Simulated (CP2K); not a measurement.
# CH5Si (SMILES C[SiH2]): UPBE/DZVP-MOLOPT-SR-GTH (core potential)

What is the vertical ionisation energy of CH5Si at UPBE/DZVP-MOLOPT-SR-GTH (core potential)? 

The results are computed with CP2K 2026.2.

2 further runs of the same task are left out: 2 set aside as unsound or not needed. Runs told in other sessions of the task aren't counted.

## Step 1: The structure to begin with

The species is CH5Si (7 atoms), meant as a doublet with charge 0. As SMILES, `C[SiH2]`. Geometry: relaxed at PBE0-D4/def2-TZVP.

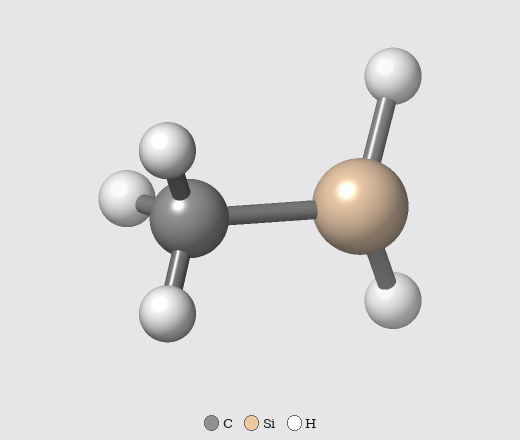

Viewed from a chosen angle; carbon grey, silicon light orange, hydrogen white.

## Step 2: A single-point energy at UPBE/DZVP-MOLOPT-SR-GTH (core potential)

molecule.inp reads:

```
&FORCE_EVAL
  METHOD Quickstep
  &DFT
    BASIS_SET_FILE_NAME BASIS_MOLOPT
    POTENTIAL_FILE_NAME GTH_POTENTIALS
    MULTIPLICITY 2
    SPIN_POLARIZED T
    &QS
      METHOD GPW
      EPS_DEFAULT 1.0E-10
    &END QS
    &MGRID
      CUTOFF 400
      REL_CUTOFF 50
      NGRIDS 4
    &END MGRID
    &POISSON
      PERIODIC NONE
      POISSON_SOLVER MULTIPOLE
    &END POISSON
    &SCF
      SCF_GUESS ATOMIC
      EPS_SCF 1.0E-06
      MAX_SCF 40
      &OT
        MINIMIZER DIIS
        PRECONDITIONER FULL_ALL
      &END OT
      &OUTER_SCF
        EPS_SCF 1.0E-06
        MAX_SCF 10
      &END OUTER_SCF
    &END SCF
    &XC
      &XC_FUNCTIONAL PBE
      &END XC_FUNCTIONAL
    &END XC
    &PRINT
      &MOMENTS
        PERIODIC F
        REFERENCE COM
        MAX_MOMENT 1
      &END MOMENTS
      &MO_CUBES
        NLUMO 1
        NHOMO -1
        WRITE_CUBE F
      &END MO_CUBES
      &HIRSHFELD OFF
      &END HIRSHFELD
    &END PRINT
  &END DFT
  &SUBSYS
    &CELL
      ABC 9.5 10.2 8.6
      PERIODIC NONE
    &END CELL
    &COORD
      UNIT bohr
      C     -0.2316804    -1.5178280     0.1799019
      Si     0.3329697     1.9554886     0.5933740
      H     -0.3870159    -1.9934721    -1.8266093
      H      1.3212965    -2.6140581     0.9817127
      H     -1.9787322    -2.0932496     1.1139936
      H     -1.7980744     3.4891903    -0.4265112
      H      2.7412367     2.7741180    -0.6160507
    &END COORD
    &TOPOLOGY
      &CENTER_COORDINATES
      &END CENTER_COORDINATES
    &END TOPOLOGY
    &KIND C
      BASIS_SET DZVP-MOLOPT-SR-GTH-q4
      POTENTIAL GTH-PBE-q4
    &END KIND
    &KIND Si
      BASIS_SET DZVP-MOLOPT-SR-GTH-q4
      POTENTIAL GTH-PBE-q4
    &END KIND
    &KIND H
      BASIS_SET DZVP-MOLOPT-SR-GTH-q1
      POTENTIAL GTH-PBE-q1
    &END KIND
  &END SUBSYS
&END FORCE_EVAL

&GLOBAL
  PROJECT molecule
  RUN_TYPE ENERGY
  PRINT_LEVEL MEDIUM
&END GLOBAL
```

On the command line:

```bash
$ OMP_NUM_THREADS=1 cp2k.psmp -i molecule.inp > molecule.out 2>&1
```

Log:

```text
CP2K| version string:                                       CP2K version 2026.2
[...]
 GLOBAL| Method name                                                        CP2K
[...]
 GLOBAL| Run type                                                         ENERGY
[...]
 DFT| Spin unrestricted (spin-polarized) Kohn-Sham calculation               UKS
 DFT| Multiplicity                                                             2
[...]
 DFT| Charge                                                                   0
[...]
 FUNCTIONAL| PBE:
 QS| Method:                                                                 GPW
[...]
 QS| Density cutoff [a.u.]:                                                200.0
[...]
 QS| Relative density cutoff [a.u.]:                                        25.0
[...]
                             - Atoms:                                          7
[...]
                             - Spherical basis functions:                     51
[...]
 Number of electrons:                                                          7
[...]
     1 OT DIIS     0.15E+00    2.6     0.08978907       -11.6529231527 -1.17E+01
[...]
    17 OT DIIS     0.15E+00    3.9     0.00000072       -12.5161585575 -3.38E-10
  *** SCF run converged in    17 steps ***
[...]
  Overlap energy of the core charge distribution:               0.00000089317753
  Self energy of the core charge distribution:                -30.64537014925319
  Core Hamiltonian energy:                                      8.84649972737651
  Hartree energy:                                              13.98032094074594
  Exchange-correlation energy:                                 -4.69760996952550
  Total energy:                                               -12.51615855747871
[...]
                     Mulliken Population Analysis
 #  Atom  Element  Kind  Atomic population (alpha,beta) Net charge  Spin moment
       1     C        1         2.203805     2.188284    -0.392089     0.015521
       2     Si       2         2.450947     1.518901     0.030151     0.932046
       3     H        3         0.465607     0.443754     0.090639     0.021853
       4     H        3         0.456508     0.457204     0.086288    -0.000696
       5     H        3         0.456512     0.457237     0.086252    -0.000725
       6     H        3         0.483323     0.467321     0.049356     0.016003
       7     H        3         0.483298     0.467300     0.049402     0.015998
 # Total charge and spin        7.000000     6.000000    -0.000000     1.000000
[...]
  Dipole moment [Debye]
    X= -0.1150652E+00 Y= -0.7397911E+00 Z=  0.4317020E-03  Total=      0.7486862
[...]
 HOMO - LUMO gap [eV] :    5.194386
 ENERGY| Total FORCE_EVAL ( QS ) energy [hartree]            -12.516158557478715
[...]
```

Run time: 60 s. Hardware: 1 thread of Intel Xeon Platinum 8259CL at 2.50GHz (Skylake/Cascade Lake), shared host; peak memory 0.98 GiB.

## Step 3: The singlet cation

mol.inp reads:

```
&GLOBAL
    PROJECT_NAME mol
    RUN_TYPE ENERGY
    PRINT_LEVEL MEDIUM
&END

&FORCE_EVAL
    METHOD QS
    &DFT
        BASIS_SET_FILE_NAME BASIS_MOLOPT
        POTENTIAL_FILE_NAME GTH_POTENTIALS
        CHARGE 1
        MULTIPLICITY 1
        &QS
            METHOD GPW
            EPS_DEFAULT 1.0E-10
        &END
        # plane-wave cutoff in Ry
        &MGRID
            CUTOFF 400
            REL_CUTOFF 50
            NGRIDS 4
        &END
        # cluster boundary conditions
        &POISSON
            PERIODIC NONE
            POISSON_SOLVER MULTIPOLE
        &END
        &SCF
            SCF_GUESS ATOMIC
            EPS_SCF 1.0E-06
            MAX_SCF 100
            ADDED_MOS 5
            &DIAGONALIZATION
                ALGORITHM STANDARD
            &END
            &MIXING
                METHOD BROYDEN_MIXING
                ALPHA 0.3
                NBUFFER 8
            &END
        &END
        &XC
            &XC_FUNCTIONAL PBE
            &END
        &END
        # extra output
        &PRINT
            &MOMENTS
                PERIODIC F
                REFERENCE COM
                MAX_MOMENT 1
            &END
            &MO ON
                ENERGIES T
                OCCUPATION_NUMBERS T
                NDIGITS 6
                &EACH
                    QS_SCF 0
                &END
                ADD_LAST NUMERIC
            &END
            &HIRSHFELD OFF
            &END
        &END
    &END
    &SUBSYS
        &CELL
            ABC [angstrom] 9.5 10.2 8.6
            PERIODIC NONE
        &END
        &COORD
            C      4.425650     4.065250     4.583750
            Si     4.724450     5.903250     4.802550
            H      4.343450     3.813550     3.521950
            H      5.247450     3.485150     5.008050
            H      3.501150     3.760750     5.078050
            H      3.596750     6.714850     4.262850
            H      5.998850     6.336450     4.162550
        &END
        &KIND C
            BASIS_SET DZVP-MOLOPT-SR-GTH-q4
            POTENTIAL GTH-PBE-q4
        &END
        &KIND Si
            BASIS_SET DZVP-MOLOPT-SR-GTH-q4
            POTENTIAL GTH-PBE-q4
        &END
        &KIND H
            BASIS_SET DZVP-MOLOPT-SR-GTH-q1
            POTENTIAL GTH-PBE-q1
        &END
    &END
&END
```

On the command line:

```bash
$ OMP_NUM_THREADS=1 cp2k.psmp -i mol.inp > mol.out 2>&1
```

Log:

```text
CP2K| version string:                                       CP2K version 2026.2
[...]
 GLOBAL| Method name                                                        CP2K
[...]
 GLOBAL| Run type                                                         ENERGY
[...]
 DFT| Spin restricted Kohn-Sham (RKS) calculation                            RKS
 DFT| Multiplicity                                                             1
[...]
 DFT| Charge                                                                   1
[...]
 FUNCTIONAL| PBE:
 QS| Method:                                                                 GPW
[...]
 QS| Density cutoff [a.u.]:                                                200.0
[...]
 QS| Relative density cutoff [a.u.]:                                        25.0
[...]
                             - Atoms:                                          7
[...]
                             - Spherical basis functions:                     51
[...]
 Number of electrons:                                                         12
[...]
     1 NoMix/Diag. 0.30E+00    1.5     0.94384394       -11.2509519991 -1.13E+01
[...]
    17 Broy./Diag. 0.30E+00    2.0     0.00000098       -12.2154351157  9.08E-06
  *** SCF run converged in    17 steps ***
[...]
  Overlap energy of the core charge distribution:               0.00000089317744
  Self energy of the core charge distribution:                -30.64537014925319
  Core Hamiltonian energy:                                      8.46771244681734
  Hartree energy:                                              14.35709147801319
  Exchange-correlation energy:                                 -4.39486978448659
  Total energy:                                               -12.21543511573181
[...]
                     Mulliken Population Analysis
 #  Atom  Element  Kind  Atomic population                           Net charge
       1     C        1          4.284104                             -0.284104
       2     Si       2          3.297756                              0.702244
       3     H        3          0.863904                              0.136096
       4     H        3          0.876885                              0.123115
       5     H        3          0.876920                              0.123080
       6     H        3          0.900218                              0.099782
       7     H        3          0.900212                              0.099788
 # Total charge                             12.000000                  1.000000
[...]
  Dipole moment [Debye]
    X=  0.1832301E+00 Y=  0.9430305E+00 Z=  0.7582807E+00  Total=      1.2238748
 ENERGY| Total FORCE_EVAL ( QS ) energy [hartree]            -12.215435115731808
[...]
```

It took 35 s on 1 thread of Intel Xeon Platinum 8259CL at 2.50GHz (Skylake/Cascade Lake), shared host; peak memory 1.3 GiB.

## Step 4: What came out

At UPBE/DZVP-MOLOPT-SR-GTH (core potential):

| quantity | value |
| --- | --- |
| doublet CH5Si: total energy | -12.51616 Eh |
| doublet CH5Si: dipole moment | 0.75 D |
| doublet CH5Si: HOMO energy (highest over α and β) | -4.69 eV |
| doublet CH5Si: LUMO energy (lowest over α and β) | -2.59 eV |
| doublet CH5Si: ⟨S²⟩ | 0.753 |
| singlet cation: total energy | -12.21544 Eh |
| singlet cation: HOMO energy | -14.68 eV |
| singlet cation: LUMO energy | -11.37 eV |
| singlet cation: HOMO–LUMO gap | 3.30 eV |
| vertical ionisation energy (to the singlet cation) | 8.183 eV |

What this shows: Removing an electron at fixed nuclei costs 8.18 eV (189 kcal/mol).
